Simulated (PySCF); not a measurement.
**C5H8 (methylenecyclobutane): levels of theory compared**

Wanted: a comparison of 4 runs (r2SCAN/6-31G, M06-2X/cc-pVDZ, PBE0/def2-SVP, r2SCAN/def2-TZVP) of C5H8 (methylenecyclobutane). The job is set up through a Python script.

The results are computed with PySCF 2.14.0.

### 1 Starting point

C5H8: 13 atoms, total charge 0, spin state singlet. SMILES: `C=C1CCC1`. The shape is that of a PBE0-D4/def2-TZVP optimisation.

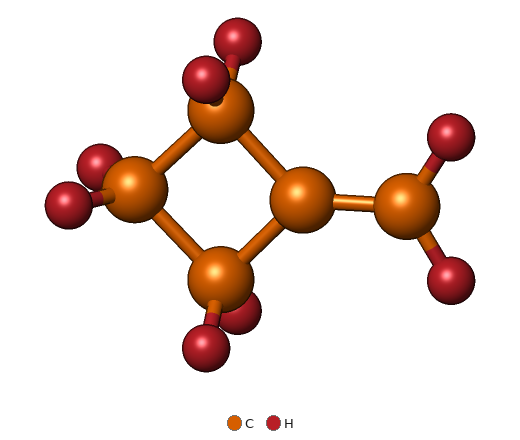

Viewed from a chosen angle; carbon orange, hydrogen red.

### 2 Energy and forces at r2SCAN/6-31G (run 1)

File input.xyz:

```xyz
13

C     -0.841520     1.779020     0.365580
C     -0.285420     0.604740     0.124770
C     -0.469540    -0.780140     0.707000
C      0.614130    -1.302160    -0.269050
C      0.779370     0.128440    -0.839680
H     -1.608780     1.896150     1.123700
H     -0.550120     2.666280    -0.186690
H     -1.466020    -1.205130     0.563320
H     -0.216650    -0.864270     1.766830
H      0.256150    -2.037260    -0.989940
H      1.505020    -1.701580     0.215680
H      0.519240     0.239150    -1.895280
H      1.764130     0.576740    -0.686220
```

File run.py:

```python
# methylenecyclobutane
import pyscf.grad
from pyscf import gto, dft

mol = gto.M(
    atom='input.xyz',
    spin=0,
    max_memory=1860,
    basis='6-31g',
    verbose=4,
)

ks = dft.RKS(mol, xc='r2scan')
ks.grids.level = 5
ks.conv_tol = 1e-10
ks.kernel()
if not ks.converged:
    ks = ks.newton().run(ks.mo_coeff, ks.mo_occ)

e_tot = ks.e_tot
print(f'total energy: {e_tot:.8f} hartree')
grad = ks.Gradients().kernel()
ks.analyze()
```

Started as:

```sh
$ OMP_NUM_THREADS=1 python run.py
```

What it wrote:

```text
PySCF version 2.14.0

[... 107 lines left out ...]
MO #1   energy= -10.0446817843345  occ= 2
[... 11 lines left out ...]
MO #13  energy= -0.402451749931333 occ= 2
[... 11 lines left out ...]
MO #25  energy= 0.16334220341216   occ= 0
[... 11 lines left out ...]
MO #37  energy= 0.590945231772924  occ= 0
[... 11 lines left out ...]
MO #49  energy= 0.927478971785527  occ= 0
[... 11 lines left out ...]
MO #61  energy= 1.86476024870414   occ= 0
[... 77 lines left out ...]
Dipole moment(X, Y, Z, Debye):  0.23591, -0.49838, -0.10228
```

It took 69 s on 1 thread of Intel Xeon at 2.50GHz (Skylake/Cascade Lake), shared host; peak memory 0.62 GiB.

### 3 Energy and forces at M06-2X/cc-pVDZ (run 2)

File calc.py:

```python
# methylenecyclobutane
import pyscf.grad
from pyscf import gto, dft

mol = gto.Mole()
mol.atom = '''
C     -0.841520     1.779020     0.365580
C     -0.285420     0.604740     0.124770
C     -0.469540    -0.780140     0.707000
C      0.614130    -1.302160    -0.269050
C      0.779370     0.128440    -0.839680
H     -1.608780     1.896150     1.123700
H     -0.550120     2.666280    -0.186690
H     -1.466020    -1.205130     0.563320
H     -0.216650    -0.864270     1.766830
H      0.256150    -2.037260    -0.989940
H      1.505020    -1.701580     0.215680
H      0.519240     0.239150    -1.895280
H      1.764130     0.576740    -0.686220
'''
mol.basis = 'cc-pvdz'
mol.max_memory = 1860
mol.charge = 0
mol.verbose = 4
mol.build()

mf = dft.RKS(mol)
mf.xc = 'm06-2x'
mf.grids.level = 5
mf.conv_tol = 1e-10
mf.kernel()
if not mf.converged:
    mf = mf.newton().run(mf.mo_coeff, mf.mo_occ)

e_tot = mf.e_tot
print(f'total energy: {e_tot:.8f} hartree')
grad = mf.Gradients().kernel()
dip = mf.dip_moment()
pop, q = mf.mulliken_pop()
```

Started as:

```sh
$ OMP_NUM_THREADS=1 python calc.py
```

What it wrote:

```text
PySCF version 2.14.0

[... 82 lines left out ...]
converged SCF energy = -195.205340566213
total energy: -195.20534057 hartree
[... 12 lines left out ...]
Dipole moment(X, Y, Z, Debye):  0.21477, -0.45356, -0.09303
[... 124 lines left out ...]
charge of   12H =      0.04760
```

It took 2.4 min on 1 thread of Intel Xeon at 2.50GHz (Skylake/Cascade Lake), shared host; peak memory 1.1 GiB.

Run 3 isn't shown in full; the table further down has it.

### 4 Energy and forces at r2SCAN/def2-TZVP (run 4)

File run.py:

```python
# methylenecyclobutane
import pyscf.grad
from pyscf import gto, dft

molecule = gto.Mole()
molecule.atom = '''
C       -0.841520       1.779020       0.365580
C       -0.285420       0.604740       0.124770
C       -0.469540      -0.780140       0.707000
C        0.614130      -1.302160      -0.269050
C        0.779370       0.128440      -0.839680
H       -1.608780       1.896150       1.123700
H       -0.550120       2.666280      -0.186690
H       -1.466020      -1.205130       0.563320
H       -0.216650      -0.864270       1.766830
H        0.256150      -2.037260      -0.989940
H        1.505020      -1.701580       0.215680
H        0.519240       0.239150      -1.895280
H        1.764130       0.576740      -0.686220
'''
molecule.spin = 0
molecule.basis = 'def2-tzvp'
molecule.verbose = 4
molecule.max_memory = 1860
molecule.charge = 0
molecule.build()

calc0 = dft.RKS(molecule)
calc0.xc = 'r2scan'
calc0.grids.level = 5
calc0.conv_tol = 1e-10
calc0.kernel()
if not calc0.converged:
    calc0 = calc0.newton().run(calc0.mo_coeff, calc0.mo_occ)

e_final = calc0.e_tot
print('E(%s) = %.9f' % ('R2SCAN', e_final))
grad = calc0.Gradients().kernel()
dip = calc0.dip_moment()
pop, q = calc0.mulliken_pop()
```

Started as:

```sh
$ OMP_NUM_THREADS=1 python run.py
```

What it wrote:

```text
PySCF version 2.14.0

[... 84 lines left out ...]
converged SCF energy = -195.235581543862
[... 13 lines left out ...]
Dipole moment(X, Y, Z, Debye):  0.25254, -0.53323, -0.10934
[... 217 lines left out ...]
charge of   12H =      0.08848
```

Wall time 10 min (1 thread of Intel Xeon at 2.50GHz (Skylake/Cascade Lake), shared host); peak memory 1.7 GiB.

### 5 The series

| run | level | energy (Eh) | dipole moment (D) | HOMO energy (eV) | LUMO energy (eV) | wall time |
| --- | --- | --- | --- | --- | --- | --- |
| 1 | r2SCAN/6-31G | -195.114505 | 0.56 | -5.83 | -0.02 | 69 s |
| 2 | M06-2X/cc-pVDZ | -195.205341 | 0.51 | -8.09 | 1.38 | 2.4 min |
| 3 | PBE0/def2-SVP | -194.914595 | 0.52 | -6.95 | 0.41 | 85 s |
| 4 | r2SCAN/def2-TZVP | -195.235582 | 0.60 | -6.05 | -0.52 | 10 min |

### 6 Summary of results

```
                       quantity          value
            run 4: total energy  -195.23558 Eh
           run 4: dipole moment         0.60 D
             run 4: HOMO energy       -6.05 eV
             run 4: LUMO energy       -0.52 eV
           run 4: HOMO–LUMO gap        5.53 eV
run 4: largest force on an atom     0.229 eV/Å
```

What this shows: The dipole moment (its size) runs from 0.51 D (M06-2X/cc-pVDZ) to 0.60 D (r2SCAN/def2-TZVP). The two ends differ in method and basis. The HOMO–LUMO gap runs from 5.53 eV (r2SCAN/def2-TZVP) to 9.47 eV (M06-2X/cc-pVDZ). Totals of different functionals can't be ranked against each other. All runs together took 15 min, the longest 10 min.
